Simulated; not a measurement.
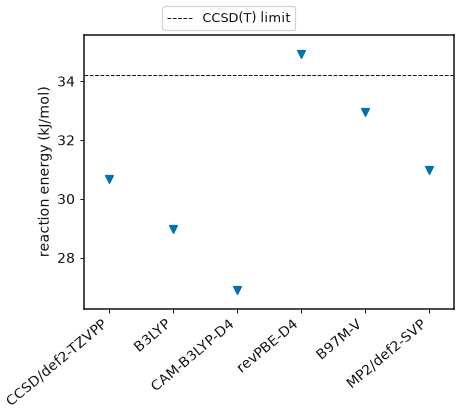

Electronic reaction energy of AlSiNH₆S (N[SiH2][S][AlH2]) + C₂H₇N (CNC) → C₂H₈AlN (C[N](C)[AlH2]) + SiNH₅S (N[SiH2]S) (SMILES in brackets) at several levels (functionals in def2-TZVPP unless a basis is named), isolated molecules at PBE0-D4 triple-zeta geometries, minima by their frequencies, no zero-point or thermal terms. The line is frozen-core CCSD(T) at the basis limit (MP2 extrapolated from triple and quadruple zeta, plus CCSD(T) less MP2 in a smaller set). No dispersion term is added to B3LYP. The distance of CCSD/def2-TZVPP and MP2/def2-SVP to the limit includes basis error.

Q: What range do the values span, the line included?

A: From 26.9 kJ/mol (CAM-B3LYP-D4) to 34.9 kJ/mol (revPBE-D4).

Q: Give the values.

A:
| level | kJ/mol | less CCSD(T) limit |
| --- | --- | --- |
| CCSD/def2-TZVPP | 30.7 | −3.5 |
| B3LYP | 29.0 | −5.2 |
| CAM-B3LYP-D4 | 26.9 | −7.3 |
| revPBE-D4 | 34.9 | 0.7 |
| B97M-V | 33.0 | −1.2 |
| MP2/def2-SVP | 31.0 | −3.2 |
| CCSD(T) limit | 34.2 | 0.0 |

Known limits of this run: one conformer of each flexible molecule.
